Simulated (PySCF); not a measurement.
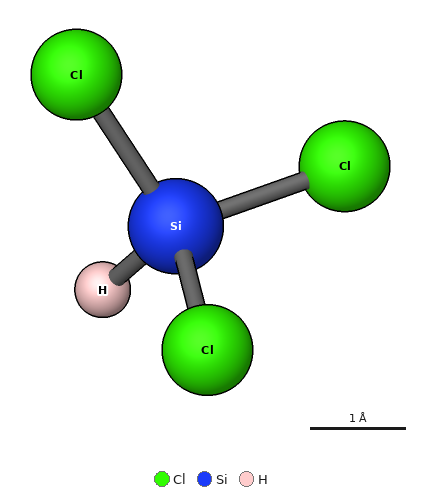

**Figure 1.** The structure as given in the input (ball-and-stick view, seen at a tilt).

Run report: SiHCl₃, single-point calculation

- system: SiHCl₃, multiplicity 3, SMILES Cl[SiH](Cl)Cl
- method: SVWN5/def2-SVPD, UKS (PySCF 2.14.0)

The geometry is that of the parent species in another charge or spin state. The geometry comes from this level: PBE0-D4/def2-TZVP.

### The input (input.py)
```python
from pyscf import gto, dft

molecule = gto.Mole()
molecule.atom = '''
Cl     3.195395    -1.079846     1.685409
Si    -0.153635    -0.023981     0.142561
Cl     0.033448     3.654163    -0.928404
Cl    -0.899547    -2.211962    -2.918096
H     -2.175661    -0.338374     2.018511
'''
molecule.max_memory = 1860
molecule.basis = 'def2-svpd'
molecule.spin = 2
molecule.verbose = 3
molecule.charge = 0
molecule.unit = 'bohr'
molecule.build()

ks = dft.UKS(molecule)
ks.xc = 'svwn'
ks.grids.level = 5
ks.conv_tol = 1e-10
ks.kernel()
if not ks.converged:
    ks = ks.newton().run(ks.mo_coeff, ks.mo_occ)

e_final = ks.e_tot
print('E = %.10f Eh' % e_final)
```

Hardware: 1 thread of Arm Neoverse V1, 24 GiB of memory available, shared host.

Launched with:
```bash
OMP_NUM_THREADS=1 python input.py
```

### What the program printed
```
WARN: HOMO -0.0606823281668709 >= LUMO -0.335452217672258

WARN: HOMO -0.0800090245278786 >= LUMO -0.268722784583472

WARN: HOMO -0.0630513301863278 >= LUMO -0.304377493364655

WARN: HOMO -0.0622531144360368 >= LUMO -0.310353266746604

WARN: HOMO -0.0631180941036957 >= LUMO -0.311423734644678

WARN: HOMO -0.0625503674790724 >= LUMO -0.311843861069347

WARN: HOMO -0.0621704816760551 >= LUMO -0.312795358821

WARN: HOMO -0.0630501620848829 >= LUMO -0.313368776205538

WARN: HOMO -0.0631210888871281 >= LUMO -0.313365144660087

WARN: HOMO -0.0638818592388071 >= LUMO -0.313511436889146

WARN: HOMO -0.0626615268687765 >= LUMO -0.313216946953416

WARN: HOMO -0.0628883835568361 >= LUMO -0.314345281992684

WARN: HOMO -0.0621948742175702 >= LUMO -0.313094136666513

WARN: HOMO -0.0626595870823201 >= LUMO -0.313519037110631

WARN: HOMO -0.0625751357524829 >= LUMO -0.313576233057275

WARN: HOMO -0.0620473614431658 >= LUMO -0.313214268401858

WARN: HOMO -0.0624843574843958 >= LUMO -0.313538169169942

WARN: HOMO -0.0621378701319264 >= LUMO -0.313371522812774

WARN: HOMO -0.0626994155636904 >= LUMO -0.313774522457159

WARN: HOMO -0.0626034473757291 >= LUMO -0.313664814722756

WARN: HOMO -0.0623328126901157 >= LUMO -0.313459628201081

WARN: HOMO -0.0627503133320846 >= LUMO -0.313998538442224

WARN: HOMO -0.062191623811005 >= LUMO -0.313225479234584

WARN: HOMO -0.0621311035509571 >= LUMO -0.313089276409226

WARN: HOMO -0.0623080362238606 >= LUMO -0.313392875807648

WARN: HOMO -0.0627222259294289 >= LUMO -0.313768464525624

WARN: HOMO -0.0619864784651978 >= LUMO -0.313252536062499

WARN: HOMO -0.062336104252545 >= LUMO -0.313382480747649

WARN: HOMO -0.0623711301457739 >= LUMO -0.313506902988419

WARN: HOMO -0.0621597067213351 >= LUMO -0.313367120359394

WARN: HOMO -0.0622485240609856 >= LUMO -0.313544195290467

WARN: HOMO -0.0623413346288055 >= LUMO -0.313792524891654

WARN: HOMO -0.0623706402903603 >= LUMO -0.313824581067042

WARN: HOMO -0.0623616030293306 >= LUMO -0.313823008150612

WARN: HOMO -0.0624983199454707 >= LUMO -0.313757859826478

WARN: HOMO -0.0623725837478362 >= LUMO -0.313959788042406

WARN: HOMO -0.0627899782898389 >= LUMO -0.314030200636057

WARN: HOMO -0.0624163725299347 >= LUMO -0.313866356029378

WARN: HOMO -0.0622447609531109 >= LUMO -0.313780233694258

WARN: HOMO -0.0622375271826656 >= LUMO -0.313784434380074

WARN: HOMO -0.0623242686645717 >= LUMO -0.313831625503954

WARN: HOMO -0.0624247577395405 >= LUMO -0.313854909197814

WARN: HOMO -0.0623103668241543 >= LUMO -0.313692075947326

WARN: HOMO -0.0622354534151519 >= LUMO -0.313732024581987

WARN: HOMO -0.0625219836877191 >= LUMO -0.313940459337181

WARN: HOMO -0.0627177543047175 >= LUMO -0.314015160319847

WARN: HOMO -0.0623782584868802 >= LUMO -0.313857830874745

WARN: HOMO -0.0625120627891347 >= LUMO -0.313881254470998

WARN: HOMO -0.0624326366619519 >= LUMO -0.313883274927405

WARN: HOMO -0.0624665585382211 >= LUMO -0.313900203877492

SCF not converged.
SCF energy = -1664.48251166496 after 50 cycles  <S^2> = 2.0009988  2S+1 = 3.0006658

WARN: HOMO -0.0627018752985808 >= LUMO -0.306596676145216

WARN: HOMO -0.06190699434359516 > LUMO -0.316943647155542 was found in the canonicalized orbitals.

converged SCF energy = -1664.48342133785  <S^2> = 2.0012098  2S+1 = 3.0008064
E = -1664.4834213379 Eh
```

### Summary

- outcome: converged
- total energy: −1664.483421 hartree
- basis functions: 113
- ⟨S²⟩: 2.001
- dipole moment: 0.43 D
- wall time: 3.2 min
- peak memory: 0.44 GiB

### Remarks

Further notes kept with the run: occupied level above an empty one.
